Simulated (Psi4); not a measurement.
**One shape, several levels: quintet [MnF2]+**

Wanted: a comparison of 5 runs (UB3LYP/def2-TZVP, UBHLYP/def2-TZVP, UM06-2X/def2-TZVP, UM06-L/def2-TZVP, UPBE0/def2-TZVP) of quintet [MnF2]+. 

The results are computed with Psi4 1.11.

1 further run of the same task is left out (set aside as unsound or not needed).

### Step 1. The structure to begin with

[MnF2]+: 3 atoms, total charge +1, spin state quintet. As SMILES of the parent species, `[F][Mn][F]`. The shape comes from GFN2-xTB, which is rough for such elements, and wasn't checked as a minimum. That shape belongs to the parent species and isn't relaxed for this state.

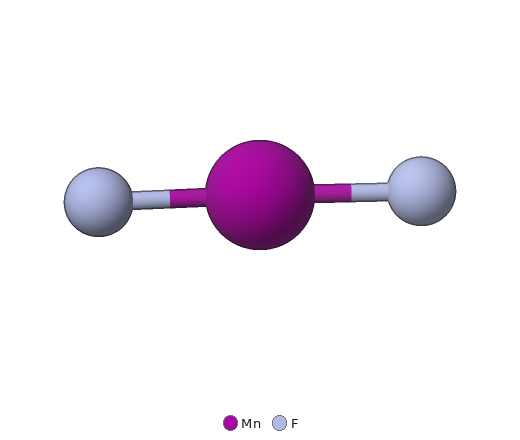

The structure, seen from a chosen angle (manganese purple, fluorine light blue).

### Step 2. Energy and forces at UB3LYP/def2-TZVP (run 1)

Contents of f2mn.in:

```
memory 1600 MB

molecule {
  1 5
  Mn    -0.010940    -0.006290    -0.000170
  F     -0.010150    -0.016210     1.705750
  F      0.021090     0.022500    -1.705580
  units angstrom
  symmetry c1
  no_reorient
  no_com
}

set reference uks
set puream true
set e_convergence 1e-09
set d_convergence 1e-08
set scf_type pk
set dft_radial_points 99
set dft_spherical_points 590
set maxiter 200

energy_value, wavefunction = gradient('b3lyp/def2-TZVP', return_wfn=True)
oeprop(wavefunction, 'MAYER_INDICES', 'DIPOLE', 'LOWDIN_CHARGES')
```

Started as:

```sh
$ psi4 f2mn.in f2mn.out -n 1
```

f2mn.out:

```text
[...]
  Running in c1 symmetry.
[...]
  Nuclear repulsion =  152.151313690267244
[...]
  Multiplicity = 5
[...]
  Nalpha       = 23
  Nbeta        = 19
[...]
    Number of basis functions: 107
[...]
   @UKS iter   1: -1344.37898317640816    5.36398e+00   4.54665e-02 ADIIS/DIIS
[...]
   @UKS iter  16: -1350.50645318456168   -2.27374e-12   3.85114e-09 DIIS
[...]
   @S^2 Observed:                6.033877234E+00
[...]
    Orbital Energies [Eh]
    ---------------------
    Alpha Occupied:
       1A   -235.913877     2A    -27.780787     3A    -24.947113
       4A    -24.947109     5A    -23.853637     6A    -23.849970
       7A    -23.849969     8A     -3.687251     9A     -2.555519
      10A     -2.555517    11A     -2.543093    12A     -1.438320
      13A     -1.418622    14A     -0.789887    15A     -0.789872
      16A     -0.787834    17A     -0.738132    18A     -0.738132
      19A     -0.695669    20A     -0.695665    21A     -0.685122
      22A     -0.635380    23A     -0.635358
    Alpha Virtual:
      24A     -0.516628    25A     -0.271210    26A     -0.214369
[...]
  @UKS Final Energy: -1350.50645318456168
   => Energetics <=
    Nuclear Repulsion Energy =            152.1513136902672443
    One-Electron Energy =               -2154.6744186298788009
    Two-Electron Energy =                 710.6811795268539527
    DFT Exchange-Correlation Energy =     -58.6645277718040177
    Empirical Dispersion Energy =           0.0000000000000000
    VV10 Nonlocal Energy =                  0.0000000000000000
    Total Energy =                      -1350.5064531845614511
[...]
  -Total Gradient:
     Atom            X                  Y                   Z
    ------   -----------------  -----------------  -----------------
       1       -0.000409642211    -0.000235542059    -0.000003650560
       2        0.000164104885     0.000067554916     0.004409184941
       3        0.000244853766     0.000167594133    -0.004405545765
[...]
 Multipole Moments:
 ------------------------------------------------------------------------------------
     Multipole            Electronic (a.u.)      Nuclear  (a.u.)        Total (a.u.)
 ------------------------------------------------------------------------------------
 L = 1.  Multiply by 2.5417464519 to convert [e a0] to [Debye]
 Dipole X            :          0.2850560           -0.3307777           -0.0457217
 Dipole Y            :          0.1638941           -0.1901820           -0.0262879
 Dipole Z            :          0.0044356           -0.0051401           -0.0007045
 Magnitude           :                                                    0.0527449
[...]
```

It took 23 s on 1 thread of AMD EPYC 9R45 (Zen 5), shared host; peak memory 0.62 GiB.

### Step 3. Energy and gradient at UBHLYP/def2-TZVP (run 2)

Contents of run.py:

```python
import psi4

psi4.set_memory(1600000000)
psi4.set_num_threads(1)
psi4.set_output_file('output.dat', False)

molecule = psi4.geometry("""
1 5
Mn    -0.010940    -0.006290    -0.000170
F     -0.010150    -0.016210     1.705750
F      0.021090     0.022500    -1.705580
symmetry c1
no_reorient
no_com
""")

psi4.set_options({
    'reference': 'uks',
    'puream': True,
    'e_convergence': 1e-09,
    'd_convergence': 1e-08,
    'scf_type': 'pk',
    'dft_radial_points': 99,
    'dft_spherical_points': 590,
    'maxiter': 200,
})

energy_value, wavefunction = psi4.gradient('bhhlyp/def2-TZVP', return_wfn=True)
print('gradient / Eh bohr^-1')
print(energy_value.np.round(6))
print(f'energy = {wavefunction.energy():.10f} Eh')
for k, v in sorted(psi4.core.scalar_variables().items()):
    print(f'{k:45s} {v:18.10f}')
```

Started as:

```sh
$ python run.py
```

output.dat:

```text
[...]
  Running in c1 symmetry.
[...]
  Nuclear repulsion =  152.151313690267244
[...]
  Multiplicity = 5
[...]
  Nalpha       = 23
  Nbeta        = 19
[...]
    Number of basis functions: 107
[...]
   @UKS iter   1: -1349.98934222502658   -7.79458e-01   1.13873e-02 ADIIS/DIIS
[...]
   @UKS iter  14: -1350.36919896491645   -4.54747e-13   3.51464e-09 DIIS
[...]
   @S^2 Observed:                6.040244883E+00
[...]
    Orbital Energies [Eh]
    ---------------------
    Alpha Occupied:
       1A   -237.887913     2A    -28.522330     3A    -25.556085
       4A    -25.556079     5A    -24.456279     6A    -24.452026
       7A    -24.452024     8A     -4.004896     9A     -2.814435
      10A     -2.814432    11A     -2.790161    12A     -1.586960
      13A     -1.565817    14A     -0.935499    15A     -0.935491
      16A     -0.890037    17A     -0.890037    18A     -0.866481
      19A     -0.779263    20A     -0.779260    21A     -0.750626
      22A     -0.736233    23A     -0.736216
    Alpha Virtual:
      24A     -0.471086    25A     -0.229544    26A     -0.178697
[...]
  @UKS Final Energy: -1350.36919896491645
   => Energetics <=
    Nuclear Repulsion Energy =            152.1513136902672443
    One-Electron Energy =               -2153.9685749662558010
    Two-Electron Energy =                 688.7648448814103403
    DFT Exchange-Correlation Energy =     -37.3167825703382050
    Empirical Dispersion Energy =           0.0000000000000000
    VV10 Nonlocal Energy =                  0.0000000000000000
    Total Energy =                      -1350.3691989649164498
[...]
 Multipole Moments:
 ------------------------------------------------------------------------------------
     Multipole            Electronic (a.u.)      Nuclear  (a.u.)        Total (a.u.)
 ------------------------------------------------------------------------------------
 L = 1.  Multiply by 2.5417464519 to convert [e a0] to [Debye]
 Dipole X            :          0.2810295           -0.3307777           -0.0497482
 Dipole Y            :          0.1615791           -0.1901820           -0.0286030
 Dipole Z            :          0.0043741           -0.0051401           -0.0007660
 Magnitude           :                                                    0.0573899
[...]
  -Total Gradient:
     Atom            X                  Y                   Z
    ------   -----------------  -----------------  -----------------
       1       -0.000874236716    -0.000502662020    -0.000010976181
       2        0.000277826857     0.000054144205     0.017368409081
       3        0.000595861336     0.000448202443    -0.017357442026
[...]
```

On the terminal:

```text
gradient / Eh bohr^-1
[[-8.7400e-04 -5.0300e-04 -1.1000e-05]
 [ 2.7800e-04  5.4000e-05  1.7368e-02]
 [ 5.9600e-04  4.4800e-04 -1.7357e-02]]
energy = -1350.3691989649 Eh
CURRENT ENERGY                                  -1350.3691989649
CURRENT REFERENCE ENERGY                        -1350.3691989649
DD SOLVATION ENERGY                                 0.0000000000
DFT FUNCTIONAL TOTAL ENERGY                     -1350.3691989649
DFT TOTAL ENERGY                                -1350.3691989649
DFT VV10 ENERGY                                     0.0000000000
DFT XC ENERGY                                     -37.3167825703
GRID ELECTRONS ALPHA                               22.9999998516
GRID ELECTRONS BETA                                18.9999998917
GRID ELECTRONS TOTAL                               41.9999997433
NUCLEAR REPULSION ENERGY                          152.1513136903
ONE-ELECTRON ENERGY                             -2153.9685749663
PCM POLARIZATION ENERGY                             0.0000000000
PE ENERGY                                           0.0000000000
SCF ITERATION ENERGY                            -1350.3691989649
SCF ITERATIONS                                     14.0000000000
SCF TOTAL ENERGY                                -1350.3691989649
TWO-ELECTRON ENERGY                               688.7648448814
XC GRID RADIAL POINTS                              99.0000000000
XC GRID SPHERICAL POINTS                          590.0000000000
XC GRID TOTAL POINTS                           168751.0000000000
```

Run time: 22 s. Hardware: 1 thread of AMD EPYC 9R45 (Zen 5), shared host; peak memory 0.62 GiB.

Runs 3 to 4 aren't shown in full; the table further down has their settings and results.

### Step 4. Energy and forces at UPBE0/def2-TZVP (run 5)

Contents of calc.in:

```
memory 1.6 GB

molecule m {
  1 5
  Mn    -0.010940    -0.006290    -0.000170
  F     -0.010150    -0.016210     1.705750
  F      0.021090     0.022500    -1.705580
  symmetry c1
  no_reorient
  no_com
}

set {
  basis def2-TZVP
  reference uks
  puream true
  e_convergence 1e-09
  d_convergence 1e-08
  scf_type pk
  dft_radial_points 99
  dft_spherical_points 590
  maxiter 200
}

E, wfn = gradient("pbe0", return_wfn=True)
oeprop(wfn, "MAYER_INDICES", "MULLIKEN_CHARGES", "WIBERG_LOWDIN_INDICES")
```

Started as:

```sh
$ psi4 -n 1 calc.in calc.out
```

calc.out:

```text
[...]
  Running in c1 symmetry.
[...]
  Nuclear repulsion =  152.151313690267244
[...]
  Multiplicity = 5
[...]
  Nalpha       = 23
  Nbeta        = 19
[...]
    Number of basis functions: 107
[...]
   @UKS iter   1: -1344.51677182934395    4.71870e+00   4.32749e-02 DIIS/ADIIS
[...]
   @UKS iter  16: -1350.07362143094383    4.54747e-12   1.93698e-09 DIIS
[...]
   @S^2 Observed:                6.040353570E+00
[...]
    Orbital Energies [Eh]
    ---------------------
    Alpha Occupied:
       1A   -236.196309     2A    -27.898480     3A    -25.027990
       4A    -25.027986     5A    -23.937314     6A    -23.933286
       7A    -23.933284     8A     -3.746056     9A     -2.601978
      10A     -2.601975    11A     -2.587469    12A     -1.463365
      13A     -1.443087    14A     -0.811937    15A     -0.811924
      16A     -0.801160    17A     -0.764132    18A     -0.764132
      19A     -0.704848    20A     -0.704843    21A     -0.690957
      22A     -0.648859    23A     -0.648838
    Alpha Virtual:
      24A     -0.507924    25A     -0.259757    26A     -0.202468
[...]
  @UKS Final Energy: -1350.07362143094383
   => Energetics <=
    Nuclear Repulsion Energy =            152.1513136902672443
    One-Electron Energy =               -2154.5818635645596260
    Two-Electron Energy =                 707.0565262072504993
    DFT Exchange-Correlation Energy =     -54.6995977639018776
    Empirical Dispersion Energy =           0.0000000000000000
    VV10 Nonlocal Energy =                  0.0000000000000000
    Total Energy =                      -1350.0736214309438310
[...]
 Multipole Moments:
 ------------------------------------------------------------------------------------
     Multipole            Electronic (a.u.)      Nuclear  (a.u.)        Total (a.u.)
 ------------------------------------------------------------------------------------
 L = 1.  Multiply by 2.5417464519 to convert [e a0] to [Debye]
 Dipole X            :          0.2844992           -0.3307777           -0.0462785
 Dipole Y            :          0.1635740           -0.1901820           -0.0266080
 Dipole Z            :          0.0044272           -0.0051401           -0.0007129
 Magnitude           :                                                    0.0533872
[...]
  -Total Gradient:
     Atom            X                  Y                   Z
    ------   -----------------  -----------------  -----------------
       1       -0.000612903261    -0.000352407198    -0.000006920230
       2        0.000198689234     0.000043163123     0.011690393120
       3        0.000412765658     0.000308411336    -0.011683496626
[...]
  Mulliken Charges: (a.u.)
   Center  Symbol    Alpha    Beta     Spin     Total
       1    MN    13.58190  9.73935  3.84255  1.67875
       2     F     4.70905  4.63032  0.07873 -0.33938
       3     F     4.70905  4.63033  0.07873 -0.33938
   Total alpha = 23.00000, Total beta = 19.00000, Total charge =  1.00000
  Mayer Bond Indices:
  Total Bond Index:
  Irrep: 1 Size: 3 x 3
[...]
```

Wall time 23 s (1 thread of AMD EPYC 9R45 (Zen 5), shared host); peak memory 0.62 GiB.

### Step 5. The series

| run | level | properties | energy (Eh) | HOMO energy (eV) | LUMO energy (eV) | ⟨S²⟩ | wall time |
| --- | --- | --- | --- | --- | --- | --- | --- |
| 1 | UB3LYP/def2-TZVP | (mayer, dipole, lowdin) | -1350.506453 | -17.29 | -14.06 | 6.034 | 23 s |
| 2 | UBHLYP/def2-TZVP | – | -1350.369199 | -20.03 | -12.82 | 6.040 | 22 s |
| 3 | UM06-2X/def2-TZVP | – | -1350.349093 | -20.12 | -12.82 | 6.051 | 41 s |
| 4 | UM06-L/def2-TZVP | – | -1350.425140 | -15.49 | -14.07 | 6.046 | 40 s |
| 5 | UPBE0/def2-TZVP | (mayer, mulliken, wiberg) | -1350.073621 | -17.66 | -13.82 | 6.040 | 23 s |

### Step 6. Results

```
                                 quantity           value
                      run 5: total energy  -1350.07362 Eh
run 5: HOMO energy (highest over α and β)       -17.66 eV
 run 5: LUMO energy (lowest over α and β)       -13.82 eV
                              run 5: ⟨S²⟩           6.040
          run 5: largest force on an atom      0.601 eV/Å
```

Totals of different functionals can't be ranked against each other. All runs together took 2.5 min, the longest 41 s.
